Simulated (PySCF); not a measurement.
```yaml
atoms:
  - { symbol: Ga, position_ang: [0.7165, -0.0101, 0.5021] }
  - { symbol: C, position_ang: [0.3233, -0.0588, 2.4221] }
  - { symbol: H, position_ang: [-0.7565, 0.0538, 2.6007] }
  - { symbol: H, position_ang: [0.8465, 0.7476, 2.9582] }
  - { symbol: H, position_ang: [0.6451, -1.0169, 2.8592] }
  - { symbol: C, position_ang: [2.4095, 0.0012, -0.4852] }
  - { symbol: H, position_ang: [2.2283, -0.0973, -1.5660] }
  - { symbol: H, position_ang: [3.0607, -0.8277, -0.1682] }
  - { symbol: H, position_ang: [2.9550, 0.9421, -0.3136] }
  - { symbol: O, position_ang: [-0.3987, 1.4293, -0.2787] }
  - { symbol: C, position_ang: [-1.4281, 1.2601, -0.9882] }
  - { symbol: C, position_ang: [-1.9882, 0.0416, -1.3856] }
  - { symbol: C, position_ang: [-1.4450, -1.1987, -1.0324] }
  - { symbol: O, position_ang: [-0.4183, -1.4066, -0.3302] }
  - { symbol: H, position_ang: [-1.9313, 2.1858, -1.3266] }
  - { symbol: H, position_ang: [-2.8861, 0.0588, -2.0032] }
  - { symbol: H, position_ang: [-1.9612, -2.1044, -1.4042] }
```

Geometry: PBE0-D3(BJ)/def2-SVP.

Computed with PySCF 2.14.0, CAM-B3LYP/def2-SVPD, SCF density, gas phase.

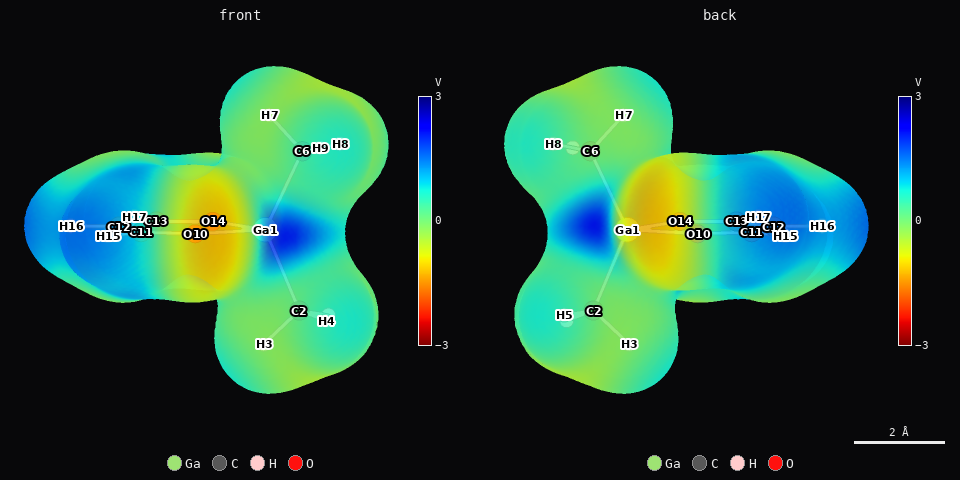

C$_{5}$H$_{9}$GaO$_{2}$ (GaMe2(malonaldehydate)). The molecular electrostatic potential painted on the density surface at 0.004 e/bohr³, seen from the front and from behind; red is negative and blue positive.

### Where is the surface potential most negative and most positive?

The most negative region (about −1.2 V) lies over O10 and O14, the most positive (about +2.1 V) over Ga1.

Timing: the TDDFT CAM-B3LYP/def2-SVPD run behind this (17 atoms in its input) took 3.9 min of wall time on one thread of Intel Xeon at 2.5 GHz, with a peak memory of 1.5 GiB. The host was shared, so the time is rough.
